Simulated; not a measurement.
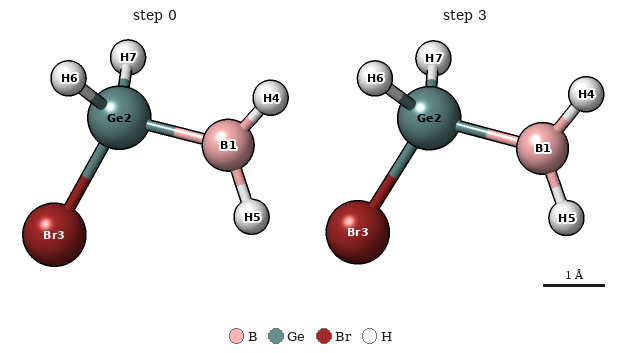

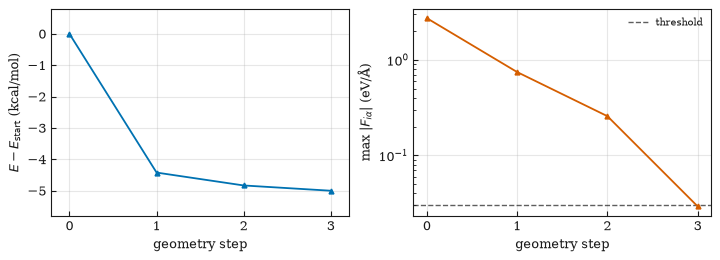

First and last geometry of a relaxation of BGeH4Br (coarse preliminary run), with the history of the run. A ball-and-stick model, seen at a tilt.

The start comes from a force field.

Level of theory: RKS PBE-D4/def2-SVP. (force threshold 0.03 eV/Å; at most 200 steps)

**Read the history and describe the run.**

It converged. Over 3 geometry steps the energy falls by 5.00 kcal/mol. Largest force component: 2.7 eV/Å at the start, 0.029 eV/Å at the end. The atom that moves furthest after the best rigid fit is Br3 (0.12 Å). By element the largest moves are Br 0.12 Å, H 0.12 Å, B 0.09 Å, Ge 0.01 Å. Some distances before and after: B1–H4 1.122 → 1.217 Å, B1–Ge2 1.968 → 2.059 Å, B1–H5 1.240 → 1.212 Å, Ge2–Br3 2.320 → 2.344 Å. Among the angles between lasting bonds that change: Ge2–B1–H4 122.0° → 118.4°, B1–Ge2–H7 109.0° → 112.3°, Br3–Ge2–H6 109.1° → 106.2°.

| step | E − E(0), kcal/mol | largest force component, eV/Å |
| --- | --- | --- |
| 0 | 0.00 | 2.7369 |
| 1 | -4.42 | 0.7462 |
| 2 | -4.83 | 0.2575 |
| 3 | -5.00 | 0.0292 |

The run behind this (7 atoms in its input) needed 7.5 s on 2 threads of Arm Neoverse V1. The command was `dft run in.yaml --threads 2 --pin off --events-out ev --progress --plain --max-ram 4352MiB`. The host was shared, so the time is rough. The program was a development build.
